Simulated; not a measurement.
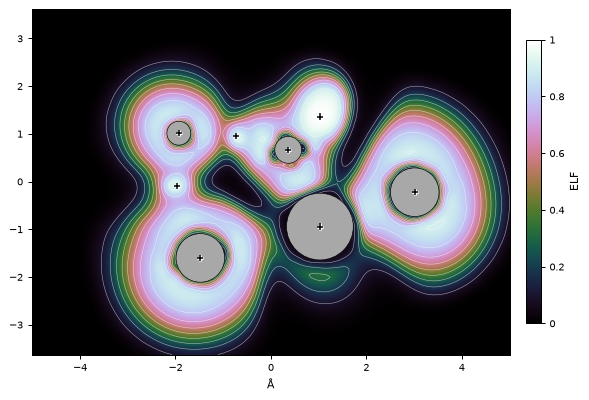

The electron localisation function on a plane through atoms (crosses mark nuclei in the plane; grey discs cover the cores).

These are results of RKS PBE0-D4/def2-TZVPP, not measurements.

Candidates:
A. CH$_{9}$AlAsN
B. H$_{9}$O$_{3}$Si$_{2}$···H
C. ClH$_{4}$OSi···ClFH

Q: Which system is this?

A: Candidate C: ClH$_{4}$OSi···ClFH on the plane of atoms Si1, O7 and H10, which holds Si, Cl, H, O and F. F9···H6 (1.20 Å): the ELF peaks at about 0.85 between the atoms. Si–O (1.74 Å): the ELF peaks at about 0.90 between the atoms: a shared but strongly polarised pair.

Cost: 3 timed runs behind this (PBE0-D4/def2-TZVPP) needed 2.1 to 2.5 s of wall time each, on 8 threads of AMD EPYC 7B13 or Intel Xeon at 2.8 GHz. Shared hosts; development build.
